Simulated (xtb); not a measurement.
**GFN2-xTB run of C2H8GeNP (SMILES [H]/N=C/[CH2][GeH2][PH2])**

What is the vertical ionisation energy of C2H8GeNP at GFN2-xTB? 

The calculation is run with xtb 6.7.1.

19 further runs of the same task are left out: 19 set aside as unsound or not needed.

## (1) The system as given

C2H8GeNP has 13 atoms, charge 0, and is taken as a singlet. As SMILES, `[H]/N=C/[CH2][GeH2][PH2]`. The shape comes from GFN2-xTB, which is rough for such elements, and wasn't checked as a minimum. This is one conformer, not always the lowest.

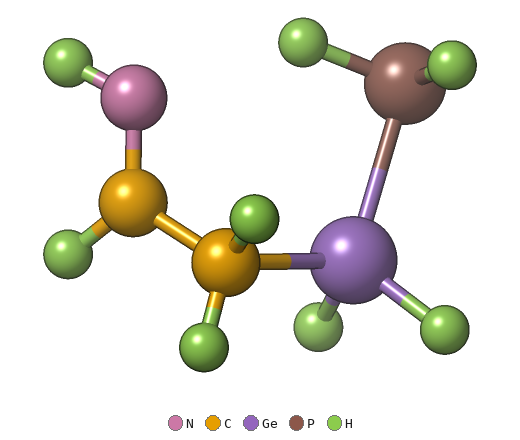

Viewed from a chosen angle; nitrogen pink, carbon amber, germanium purple, phosphorus brown, hydrogen green.

## (2) Energy and gradient at GFN2-xTB

detailed.inp

```
$chrg 0
$spin 0
$end
```

input.xyz

```xyz
13
C2H8GeNP
N     -1.154190     0.995170     1.177760
C     -1.285180    -0.205090     0.808590
C     -0.098590    -1.049560     0.616420
Ge     0.745980    -0.512180    -1.137370
P      1.309790     1.709670    -1.195680
H     -2.020100     1.523730     1.257310
H     -2.251020    -0.667480     0.560230
H     -0.347550    -2.106590     0.606890
H      0.641940    -0.847710     1.388170
H      1.904440    -1.467430    -1.361230
H     -0.230480    -0.871850    -2.240660
H      0.420890     1.986870    -0.169640
H      2.364060     1.512460    -0.310790
```

Command:

```bash
$ xtb input.xyz --gfn 2 --grad --json -I detailed.inp > out.txt
```

The program printed, cut to the lines that bear on the results:

```text
* xtb version 6.7.1
[...]
          :  # basis functions                  40          :
[...]
          :  # electrons                        30          :
[...]
          :  Hamiltonian                  GFN2-xTB          :
[...]
          :  net charge                          0          :
          :  unpaired electrons                  0          :
[...]
   *** convergence criteria satisfied after 12 iterations ***
[...]
         ::                     SUMMARY                     ::
         :::::::::::::::::::::::::::::::::::::::::::::::::::::
         :: total energy             -15.686839624560 Eh    ::
         :: gradient norm              0.000360130966 Eh/a0 ::
         :: HOMO-LUMO gap              3.793299179324 eV    ::
         ::.................................................::
         :: SCC energy               -15.858539608082 Eh    ::
         :: -> isotropic ES            0.009421006602 Eh    ::
         :: -> anisotropic ES         -0.000733318736 Eh    ::
         :: -> anisotropic XC          0.014021183102 Eh    ::
         :: -> dispersion             -0.009341652805 Eh    ::
         :: repulsion energy           0.171699983523 Eh    ::
         :: add. restraining           0.000000000000 Eh    ::
         :: total charge              -0.000000000000 e     ::
         :::::::::::::::::::::::::::::::::::::::::::::::::::::
[...]
        15        2.0000           -0.3800339             -10.3412 (HOMO)
        16                         -0.2406327              -6.5480 (LUMO)
[...]
     #   Z          covCN         q      C6AA      α(0)
     1   7 N        1.780    -0.331    29.405     8.031
     2   6 C        2.859     0.102    25.737     8.315
     3   6 C        3.714    -0.108    22.704     6.808
     4  32 Ge       3.734     0.134   169.052    23.341
     5  15 P        2.898    -0.113   165.416    23.110
     6   1 H        0.860     0.134     1.513     1.927
     7   1 H        0.923    -0.007     3.185     2.791
     8   1 H        0.925     0.042     2.418     2.432
     9   1 H        0.925     0.060     2.198     2.319
    10   1 H        0.934    -0.030     3.623     2.976
    11   1 H        0.934    -0.042     3.902     3.088
    12   1 H        0.977     0.106     1.730     2.055
    13   1 H        0.977     0.052     2.287     2.363
[...]
     #   Z sym  total        # sym  WBO       # sym  WBO       # sym  WBO
 ---------------------------------------------------------------------------
     1   7 N    3.046 --     2 C    1.883     6 H    0.956
     2   6 C    3.967 --     1 N    1.883     3 C    1.086     7 H    0.948
     3   6 C    3.990 --     2 C    1.086     8 H    0.967     9 H    0.953
                             4 Ge   0.783
     4  32 Ge   3.628 --     5 P    0.984    11 H    0.841    10 H    0.829
                             3 C    0.783
     5  15 P    3.121 --     4 Ge   0.984    13 H    0.949    12 H    0.935
     6   1 H    0.982 --     1 N    0.956
     7   1 H    1.000 --     2 C    0.948
     8   1 H    0.998 --     3 C    0.967
     9   1 H    0.996 --     3 C    0.953
    10   1 H    0.999 --     4 Ge   0.829
    11   1 H    0.998 --     4 Ge   0.841
[...]
molecular dipole:
                 x           y           z       tot (Debye)
 q only:        0.196      -0.113      -0.033
   full:       -0.379      -0.497       0.406       1.894
molecular quadrupole (traceless):
[...]
          | TOTAL ENERGY              -15.686839624560 Eh   |
          | GRADIENT NORM               0.000360130966 Eh/α |
          | HOMO-LUMO GAP               3.793299179324 eV   |
           -------------------------------------------------
[...]
```

Standard error:

```text
normal termination of xtb
```

Run time: 0.047 s. Hardware: 1 thread of Intel Xeon Platinum 8488C (Sapphire Rapids), shared host.

## (3) The doublet cation, same level

.CHRG

```
1
```

.UHF

```
1
```

geom.xyz

```xyz
13

N     -1.15419     0.99517     1.17776
C     -1.28518    -0.20509     0.80859
C     -0.09859    -1.04956     0.61642
Ge     0.74598    -0.51218    -1.13737
P      1.30979     1.70967    -1.19568
H     -2.02010     1.52373     1.25731
H     -2.25102    -0.66748     0.56023
H     -0.34755    -2.10659     0.60689
H      0.64194    -0.84771     1.38817
H      1.90444    -1.46743    -1.36123
H     -0.23048    -0.87185    -2.24066
H      0.42089     1.98687    -0.16964
H      2.36406     1.51246    -0.31079
```

Command:

```bash
$ xtb --grad --json -P 1 -- geom.xyz > out.txt
```

The program printed, cut to the lines that bear on the results:

```text
* xtb version 6.7.1
[...]
          :  # basis functions                  40          :
[...]
          :  # electrons                        29          :
[...]
          :  Hamiltonian                  GFN2-xTB          :
[...]
          :  net charge                          1          :
          :  unpaired electrons                  1          :
[...]
   *** convergence criteria satisfied after 19 iterations ***
[...]
         ::                     SUMMARY                     ::
         :::::::::::::::::::::::::::::::::::::::::::::::::::::
         :: total energy             -15.206914636125 Eh    ::
         :: gradient norm              0.045241842222 Eh/a0 ::
         :: HOMO-LUMO gap              3.868334223047 eV    ::
         ::.................................................::
         :: SCC energy               -15.378614619648 Eh    ::
         :: -> isotropic ES            0.087178901474 Eh    ::
         :: -> anisotropic ES         -0.010386883049 Eh    ::
         :: -> anisotropic XC          0.012689885382 Eh    ::
         :: -> dispersion             -0.008151101781 Eh    ::
         :: repulsion energy           0.171699983523 Eh    ::
         :: add. restraining           0.000000000000 Eh    ::
         :: total charge               1.000000000918 e     ::
         :::::::::::::::::::::::::::::::::::::::::::::::::::::
[...]
        15        1.0143           -0.5750463             -15.6478 (HOMO)
        16                         -0.4328877             -11.7795 (LUMO)
[...]
molecular dipole:
                 x           y           z       tot (Debye)
 q only:        0.546       0.826      -0.601
   full:        0.144       0.576      -0.181       1.577
molecular quadrupole (traceless):
[...]
          | TOTAL ENERGY              -15.206914636125 Eh   |
          | GRADIENT NORM               0.045241842222 Eh/α |
          | HOMO-LUMO GAP               3.868334223047 eV   |
           -------------------------------------------------
[...]
```

Standard error:

```text
normal termination of xtb
```

It took 0.047 s on 1 thread of Intel Xeon Platinum 8488C (Sapphire Rapids), shared host.

## (4) What came out

At GFN2-xTB:

| quantity | value |
| --- | --- |
| singlet C2H8GeNP: total energy | -15.68684 Eh |
| singlet C2H8GeNP: dipole moment | 1.89 D |
| singlet C2H8GeNP: HOMO energy | -10.34 eV |
| singlet C2H8GeNP: LUMO energy | -6.55 eV |
| singlet C2H8GeNP: HOMO–LUMO gap | 3.79 eV |
| singlet C2H8GeNP: dispersion energy | -24.53 kJ/mol |
| singlet C2H8GeNP: largest force on an atom | 0.009 eV/Å |
| singlet C2H8GeNP: mean polarisability (D4 model) | 89.6 bohr³ |
| doublet cation: total energy | -15.20691 Eh |
| doublet cation: HOMO energy (partly filled) | -15.65 eV |
| doublet cation: LUMO energy | -11.78 eV |
| doublet cation: dispersion energy | -21.40 kJ/mol |
| doublet cation: largest force on an atom | 1.362 eV/Å |
| doublet cation: mean polarisability (D4 model) | 84.8 bohr³ |
| vertical ionisation energy (to the doublet cation) | 13.059 eV |

Removing an electron at fixed nuclei costs 13.06 eV (301 kcal/mol). xTB total energies overstate such differences by several eV unless an empirical shift is taken off; none is applied here. Mulliken charges (singlet C2H8GeNP) run from -0.33 on N1 to +0.13 on H6.
